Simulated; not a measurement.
System: ScSb₂N₃, space group P6/mmm, 6 atoms in the cell.

```cif
data_structure
_symmetry_space_group_name_H-M 'P 1'
_symmetry_Int_Tables_number 1
_cell_length_a 5.0203
_cell_length_b 5.0203
_cell_length_c 4.1919
_cell_angle_alpha 90.000
_cell_angle_beta 90.000
_cell_angle_gamma 120.000
_cell_volume 91.50
loop_
_atom_site_label
_atom_site_type_symbol
_atom_site_fract_x
_atom_site_fract_y
_atom_site_fract_z
_atom_site_occupancy
Sc1 Sc 0.00000 0.00000 0.50000 1
Sb1 Sb 0.33333 0.66667 0.00000 1
Sb2 Sb 0.66667 0.33333 0.00000 1
N1 N 0.00000 0.00000 0.00000 1
N2 N 0.33333 0.66667 0.50000 1
N3 N 0.66667 0.33333 0.50000 1
```

Level of theory: DFT PBE, scalar-relativistic, plane waves, PAW, no spin polarisation, 12×12×10 k mesh, 420 eV cutoff, Gaussian smearing of 0.1 eV.

What will the band structure and density of states look like? The path is Γ–M–K–Γ–A–L–H–A|L–M|H–K.

A metal: 4 bands cross the Fermi level along this path. At M the nearest levels lie 0.36 eV below and 1.41 eV above the Fermi level. The density of states at the Fermi level is about 2.6 per eV and cell (mean within 0.25 eV), or 0.43 per atom. By projected weight, the states within 0.3 eV of the Fermi level are N 2p (65 %) and Sb 5p (20 %).

The structure is an invented one, so it need not be a known or stable phase.

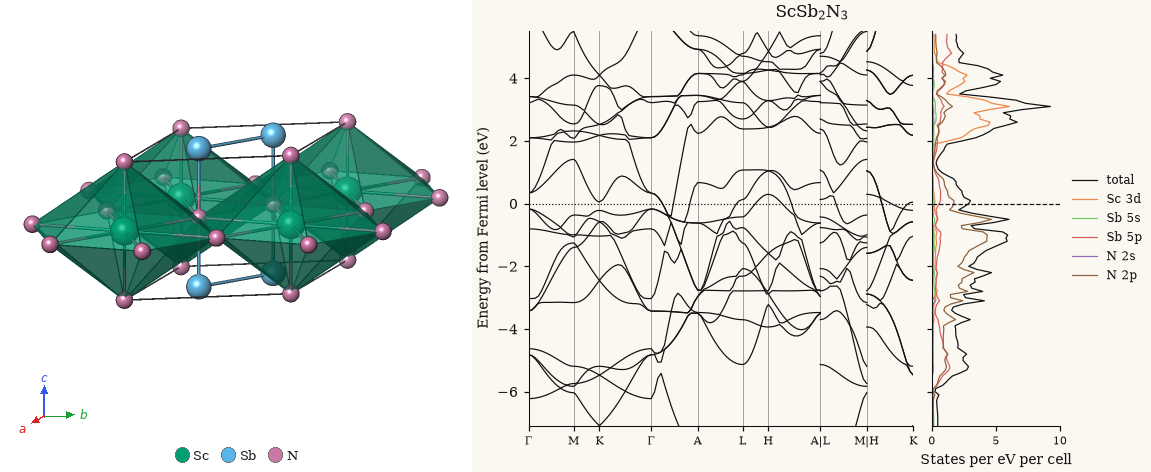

Band structure and density of states, beside the structure. Energies are counted from the Fermi level. The partial curves are projected on Löwdin-orthogonalised atomic shells.

Cost: the PBE single point behind this (6 atoms in its input) took 2.1 min on one thread of Arm Neoverse V1, with a peak memory of 0.71 GiB. Launch command: `dft run input.yaml --threads 1 --pin off --max-ram 2560MiB --backend cpu --events-out ev --progress --plain --runs-dir out`. The host was shared, and the program was a development build.
